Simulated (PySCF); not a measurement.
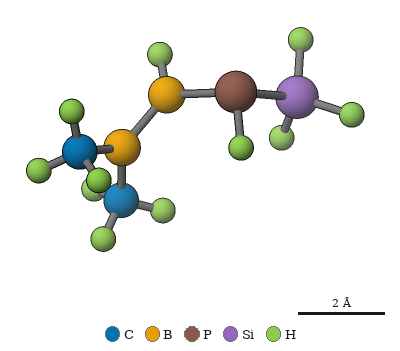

C2H11B2PSi, before the relaxation. Style: ball-and-stick. Shown from a free direction.

The start comes from GFN2-xTB.

Theory: PBE0-D3(BJ)/def2-SVP geometry optimisation, gas phase (PySCF 2.14.0, density-fitted response routines).

```xyz
17

C    -2.2976    1.1701    0.4974
B    -1.1544    0.2405   -0.0911
C    -1.5072   -1.3066   -0.1985
B     0.3263    0.7951   -0.4984
P     1.6369    1.0831    0.7966
Si    3.1644   -0.3993    0.1511
H    -3.2888    0.8808    0.1529
H    -2.3062    1.0496    1.5818
H    -2.1652    2.2314    0.2995
H    -0.6605   -1.9622    0.0005
H    -1.8147   -1.5115   -1.2249
H    -2.3306   -1.6130    0.4438
H     0.6935    1.0804   -1.5804
H     1.1253    0.3834    1.8828
H     2.6375   -1.7008   -0.2801
H     4.0390   -0.6155    1.3043
H     3.8952    0.2064   -0.9606
```

> What does the optimiser find from here?

The atom that moves furthest after the best rigid fit is H16 (0.61 Å). Largest moves by element: H 0.61 Å, Si 0.27 Å, P 0.27 Å, C 0.25 Å, B 0.24 Å. Near-neighbour distances that change, for instance: B2–B4 1.633 → 1.674 Å, B4–H13 1.178 → 1.214 Å, P5–H14 1.390 → 1.423 Å, Si6–H16 1.463 → 1.494 Å. Among the angles between lasting bonds that change: Si6–P5–H14 98.3° → 102.1°, B4–P5–H14 101.9° → 105.6°, B2–C1–H8 108.0° → 104.3°. The energy falls by 14.6 kJ/mol in 10 geometry steps. The largest force component goes from 1.2 to 0.012 eV/Å. The run took roughly 100 core-seconds on a shared host.

History of the run:

```json
{"step": "0", "E − E(0), kJ/mol": "0.00", "largest force component, eV/Å": "1.1544"}
{"step": "1", "E − E(0), kJ/mol": "-13.09", "largest force component, eV/Å": "0.1633"}
{"step": "2", "E − E(0), kJ/mol": "-13.65", "largest force component, eV/Å": "0.0569"}
{"step": "3", "E − E(0), kJ/mol": "-13.90", "largest force component, eV/Å": "0.0691"}
{"step": "4", "E − E(0), kJ/mol": "-14.06", "largest force component, eV/Å": "0.0694"}
{"step": "5", "E − E(0), kJ/mol": "-14.21", "largest force component, eV/Å": "0.0438"}
{"step": "6", "E − E(0), kJ/mol": "-14.33", "largest force component, eV/Å": "0.0332"}
{"step": "7", "E − E(0), kJ/mol": "-14.44", "largest force component, eV/Å": "0.0358"}
{"step": "8", "E − E(0), kJ/mol": "-14.51", "largest force component, eV/Å": "0.0372"}
{"step": "9", "E − E(0), kJ/mol": "-14.54", "largest force component, eV/Å": "0.0254"}
{"step": "10", "E − E(0), kJ/mol": "-14.56", "largest force component, eV/Å": "0.0124"}
```

Final geometry:

```xyz
17

C    -2.2897    1.2386    0.4456
B    -1.2670    0.1596   -0.0755
C    -1.7534   -1.3299   -0.2515
B     0.3207    0.5688   -0.4142
P     1.5924    0.8565    0.9287
Si    3.3935   -0.2672    0.1985
H    -3.3405    0.9997    0.2151
H    -2.1996    1.1916    1.5500
H    -2.0737    2.2794    0.1641
H    -0.9715   -2.1011   -0.1898
H    -2.1544   -1.3739   -1.2840
H    -2.5911   -1.5979    0.4128
H     0.7195    0.8034   -1.5362
H     1.1716    0.0609    2.0316
H     3.1281   -1.7068   -0.1035
H     4.4695   -0.1936    1.2320
H     3.8388    0.4239   -1.0469
```

After the run, drawn alike:

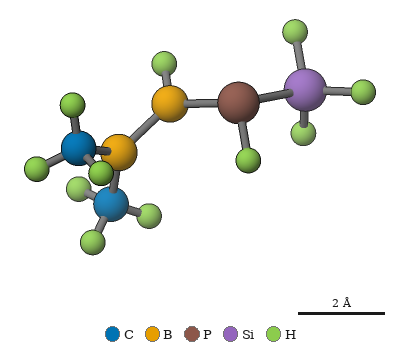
